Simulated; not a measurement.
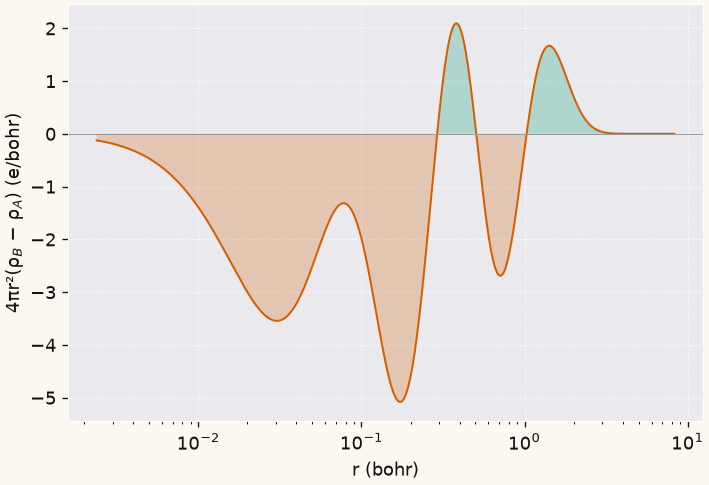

Two nuclei with the same 18 electrons, [Ar], were computed: Sc³⁺; V⁵⁺. All numbers are computed, not measured: non-relativistic Kohn-Sham, LB94 model potential, spin-unpolarised, spherical densities, point nucleus (the in-house radial solver).

The plot shows the radial density of run B less that of run A; on the logarithmic r axis, areas aren't charges.

**Assign A and B and describe the change of the density.**

A is V⁵⁺; B is Sc³⁺. B holds 1.7 electrons more than A where the difference is positive (most at r = 0.38 bohr) and 1.7 electrons fewer where it is negative (most at r = 0.17 bohr), with no net change. The larger nuclear charge draws every shell in.

Time and hardware: two timed runs behind this took 2.4 s of wall time each, on one thread (processor not recorded).
